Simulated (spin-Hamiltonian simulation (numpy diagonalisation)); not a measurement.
# EPR of Rh²⁺ as the crystal turns

Each point is a computed resonance of Rh²⁺ at 34 GHz for one direction of the field in the zy plane. Spin S = 1/2; g⊥ = 2.2583 and g∥ = 2.0274; A⊥(¹⁰³Rh) = −53.5 MHz and A∥(¹⁰³Rh) = −19.8 MHz.

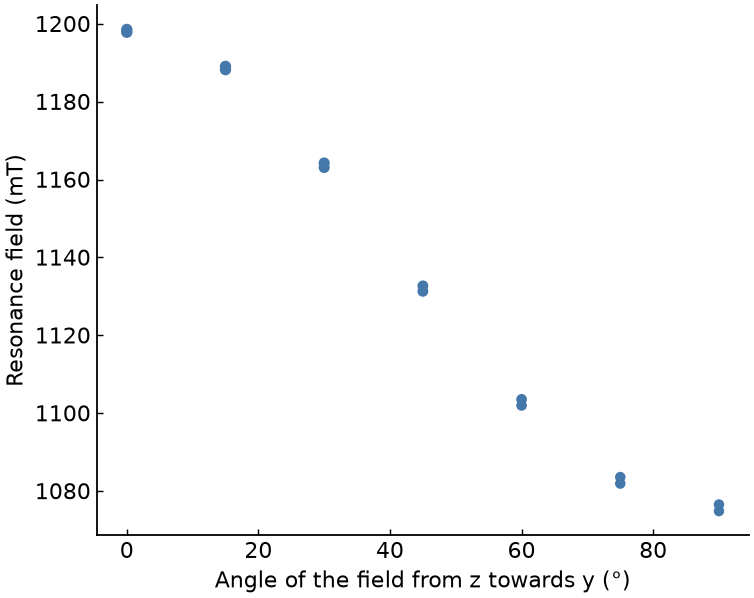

The ¹⁰³Rh nucleus, with spin 1/2, splits the resonance into two. With the field along z the lines run from 1197.8 to 1198.5 mT, so |A| = g μ_B ΔB/h = 19.9 MHz for a mean step of 0.70 mT. With the field along y the lines run from 1074.8 to 1076.5 mT, so |A| = g μ_B ΔB/h = 53.4 MHz for a mean step of 1.69 mT.
